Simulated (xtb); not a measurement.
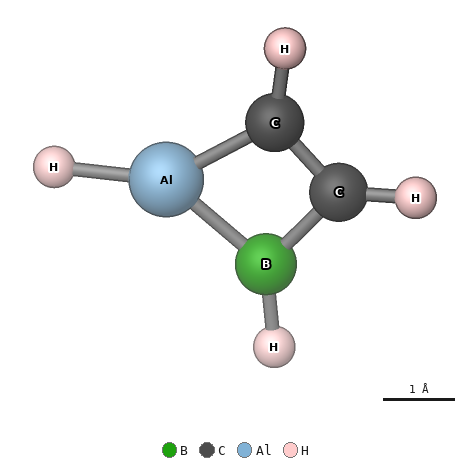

Figure 1. The starting structure (ball-and-stick view, seen at a tilt). Sticks mark near contacts.

Geometry relaxation, with input and output: C₂H₄AlB (part 1 of 3)

The run: geometry relaxation of C₂H₄AlB. Method and program: GFN2-xTB (xtb 6.7.1).

The geometry: force field.

## The input (coord)
```
$coord
     -1.702076320450      1.112670742180     -0.559358932889  b
      1.058435602403      1.856844890057      0.158170076631  c
      1.869506055092     -0.536871192006      0.540650644255  c
     -1.009869641000     -2.306788680331     -0.164028227618  al
     -3.579708197879      2.385212314503     -1.192606157251  h
      2.000653048141      3.710666218315      0.287805288781  h
      3.813089374270     -1.268951092686      1.130434167751  h
     -2.275797171887     -5.060686561748     -0.306513577414  h
$end
```

Run on 1 thread of Intel Xeon (Sapphire Rapids), 16 GiB of memory available, shared host.

Command:
```bash
xtb coord --gfn 2 --json --opt | tee run.log
```

## The program's output
```
* xtb version 6.7.1
   ID    Z sym.   atoms
    1    5 b      1
    2    6 c      2, 3
    3   13 al     4
    4    1 h      5-8

           -------------------------------------------------
          |                Calculation Setup                |
           -------------------------------------------------

          program call               : xtb coord --gfn 2 --json --opt
          coordinate file            : coord
          omp threads                :                     1

           -------------------------------------------------
          |                 G F N 2 - x T B                 |
           -------------------------------------------------

      * Hamiltonian:
        H0-scaling (s, p, d)           1.850000    2.230000    2.230000
        zeta-weighting                 0.500000
      * Dispersion:
        s8                             2.700000
        a1                             0.520000
        a2                             5.000000
        s9                             5.000000
      * Repulsion:
        kExp                           1.500000    1.000000
        rExp                           1.000000
      * Coulomb:
        alpha                          2.000000
        third order                    shell-resolved
        anisotropic                    true
        a3                             3.000000
        a5                             4.000000
        cn-shift                       1.200000
        cn-exp                         4.000000
        max-rad                        5.000000

          ...................................................
          :                      SETUP                      :
          :.................................................:
          :  # basis functions                  26          :
          :  # atomic orbitals                  25          :
          :  # shells                           13          :
          :  # electrons                        18          :
          :  max. iterations                   250          :
          :  Hamiltonian                  GFN2-xTB          :
          :  restarted?                      false          :
          :  GBSA solvation                  false          :
          :  PC potential                    false          :
          :  electronic temp.          300.0000000     K    :
          :  accuracy                    1.0000000          :
          :  -> integral cutoff          0.2500000E+02      :
          :  -> integral neglect         0.1000000E-07      :
          :  -> SCF convergence          0.1000000E-05 Eh   :
          :  -> wf. convergence          0.1000000E-03 e    :
          :  Broyden damping             0.4000000          :
          :  net charge                          0          :
          :  unpaired electrons                  0          :
          ...................................................

 iter      E             dE          RMSdq      gap      omega  full diag
   1     -8.2923509 -0.829235E+01  0.184E+01    1.57       0.0  T
   2     -8.2298781  0.624727E-01  0.127E+01    0.39       1.0  T
   3     -8.2023000  0.275781E-01  0.989E+00    1.18       1.0  T
   4     -8.5718714 -0.369571E+00  0.499E+00    1.09       1.0  T
   5     -8.5874456 -0.155743E-01  0.238E+00    1.12       1.0  T
   6     -8.5853260  0.211964E-02  0.137E+00    1.15       1.0  T
   7     -8.5914724 -0.614647E-02  0.797E-01    1.15       1.0  T
   8     -8.5921785 -0.706084E-03  0.216E-01    1.13       1.0  T
   9     -8.5921484  0.300928E-04  0.165E-01    1.13       1.0  T
  10     -8.5922050 -0.565636E-04  0.261E-02    1.13       1.4  T
  11     -8.5922057 -0.716173E-06  0.128E-02    1.13       2.8  T
  12     -8.5922060 -0.253507E-06  0.617E-03    1.13       5.7  T
  13     -8.5922060  0.318233E-08  0.421E-03    1.13       8.4  T
  14     -8.5922060 -0.199930E-07  0.184E-03    1.13      19.2  T
  15     -8.5922060 -0.717888E-08  0.587E-04    1.13      60.3  T
  16     -8.5922060 -0.374252E-09  0.204E-04    1.13     173.3  T

   *** convergence criteria satisfied after 16 iterations ***

         #    Occupation            Energy/Eh            Energy/eV
      -------------------------------------------------------------
         1        2.0000           -0.6056430             -16.4804
       ...           ...                  ...                  ...
         3        2.0000           -0.5086911             -13.8422
         4        2.0000           -0.4784388             -13.0190
         5        2.0000           -0.4501395             -12.2489
         6        2.0000           -0.4270124             -11.6196
         7        2.0000           -0.4214579             -11.4685
         8        2.0000           -0.3779122             -10.2835
         9        2.0000           -0.3320710              -9.0361 (HOMO)
        10                         -0.2904308              -7.9030 (LUMO)
        11                         -0.2291175              -6.2346
        12                         -0.2058732              -5.6021
        13                         -0.1662071              -4.5227
        14                         -0.1562276              -4.2512
       ...                                ...                  ...
        25                          1.8339064              49.9031
      -------------------------------------------------------------
                  HL-Gap            0.0416402 Eh            1.1331 eV
             Fermi-level           -0.3112509 Eh           -8.4696 eV

 SCC (total)                   0 d,  0 h,  0 min,  0.004 sec
 SCC setup                      ...        0 min,  0.000 sec (  1.513%)
 Dispersion                     ...        0 min,  0.000 sec (  0.778%)
 classical contributions        ...        0 min,  0.000 sec (  0.313%)
 integral evaluation            ...        0 min,  0.001 sec ( 13.413%)
 iterations                     ...        0 min,  0.002 sec ( 57.997%)
 molecular gradient             ...        0 min,  0.001 sec ( 24.537%)
 printout                       ...        0 min,  0.000 sec (  1.285%)

         :::::::::::::::::::::::::::::::::::::::::::::::::::::
         ::                     SUMMARY                     ::
         :::::::::::::::::::::::::::::::::::::::::::::::::::::
         :: total energy              -8.445113612474 Eh    ::
         :: gradient norm              0.205310618334 Eh/a0 ::
         :: HOMO-LUMO gap              1.133087656723 eV    ::
         ::.................................................::
         :: SCC energy                -8.592204903705 Eh    ::
         :: -> isotropic ES            0.034798702191 Eh    ::
         :: -> anisotropic ES          0.005661621734 Eh    ::
         :: -> anisotropic XC          0.000091659522 Eh    ::
         :: -> dispersion             -0.003873151512 Eh    ::
         :: repulsion energy           0.147091291231 Eh    ::
         :: add. restraining           0.000000000000 Eh    ::
         :: total charge               0.000000000000 e     ::
         :::::::::::::::::::::::::::::::::::::::::::::::::::::

      -----------------------------------------------------------
     |                   =====================                   |
     |                        A N C O P T                        |
     |                   =====================                   |
     |               Approximate Normal Coordinate               |
     |                Rational Function Optimizer                |
      -----------------------------------------------------------
      -----------------------------------------------------------
     |                   =====================                   |
     |                        A N C O P T                        |
     |                   =====================                   |
     |               Approximate Normal Coordinate               |
     |                Rational Function Optimizer                |
      -----------------------------------------------------------

          ...................................................
          :                      SETUP                      :
          :.................................................:
          :   optimization level            normal          :
          :   max. optcycles                   200          :
          :   ANC micro-cycles                  20          :
          :   degrees of freedom                18          :
          :.................................................:
          :   RF solver                   davidson          :
          :   write xtbopt.log                true          :
          :   linear?                        false          :
          :   energy convergence         0.5000000E-05 Eh   :
          :   grad. convergence          0.1000000E-02 Eh/α :
          :   maxmium RF displ.          1.0000000          :
          :   Hlow (freq-cutoff)         0.1000000E-01      :
          :   Hmax (freq-cutoff)         5.0000000          :
          :   S6 in model hess.         20.0000000          :
          ...................................................

generating ANC from exact Hessian ...
Using Lindh-Hessian (1995)
 Shifting diagonal of input Hessian by    7.7873697870906155E-003
 Lowest  eigenvalues of input Hessian
    0.000000    0.000000    0.000000    0.000000    0.000000    0.000000
    0.010000    0.013186    0.020368    0.028757    0.044901    0.045585
    0.079723    0.098113    0.100343    0.162452    0.198023    0.369664
 Highest eigenvalues
    0.405600    0.705827    0.791645    1.096391    1.273580    1.694737

........................................................................
.............................. CYCLE    1 ..............................
........................................................................

 iter      E             dE          RMSdq      gap      omega  full diag
   1     -8.5922060 -0.859221E+01  0.249E-05    1.13       0.0  T
   2     -8.5922060 -0.104805E-12  0.153E-05    1.13    2317.9  T
   3     -8.5922060  0.603961E-13  0.101E-05    1.13    3490.0  T
     SCC iter.                  ...        0 min,  0.001 sec
     gradient                   ...        0 min,  0.001 sec
 * total energy  :    -8.4451136 Eh     change       -0.9229950E-11 Eh
   gradient norm :     0.2053101 Eh/α   predicted     0.0000000E+00 (-100.00%)
   displ. norm   :     0.4341903 α      lambda       -0.5443674E-01
   maximum displ.:     0.2112159 α      in ANC's #7, #9, #6, ...

........................................................................
.............................. CYCLE    2 ..............................
........................................................................

 iter      E             dE          RMSdq      gap      omega  full diag
   1     -8.6055507 -0.860555E+01  0.190E+00    1.32       0.0  T
   2     -8.6059050 -0.354343E-03  0.136E+00    1.35       1.0  T
   3     -8.6044891  0.141597E-02  0.835E-01    1.38       1.0  T
   4     -8.6047185 -0.229435E-03  0.487E-01    1.38       1.0  T
   5     -8.6059714 -0.125291E-02  0.201E-01    1.36       1.0  T
   6     -8.6061520 -0.180542E-03  0.525E-02    1.37       1.0  T
   7     -8.6061482  0.376837E-05  0.379E-02    1.37       1.0  T
   8     -8.6061510 -0.280072E-05  0.219E-02    1.37       1.6  T
   9     -8.6061521 -0.108025E-05  0.104E-02    1.37       3.4  T
  10     -8.6061523 -0.217329E-06  0.271E-03    1.37      13.1  T
  11     -8.6061523 -0.524312E-08  0.417E-04    1.37      84.7  T
  12     -8.6061523 -0.861746E-10  0.174E-04    1.37     202.7  T
     SCC iter.                  ...        0 min,  0.001 sec
     gradient                   ...        0 min,  0.001 sec
 * total energy  :    -8.4831155 Eh     change       -0.3800188E-01 Eh
   gradient norm :     0.0807079 Eh/α   predicted    -0.3234961E-01 ( -14.87%)
   displ. norm   :     0.4051861 α      lambda       -0.1881310E-01
   maximum displ.:     0.2286331 α      in ANC's #6, #7, #3, ...

........................................................................
.............................. CYCLE    3 ..............................
........................................................................
```

Run time: the xtb run behind this (8 atoms in its input) took 0.05 s of wall time on one thread of Intel Xeon Platinum 8488C (Sapphire Rapids). The machine was shared with other jobs, which can slow a run.
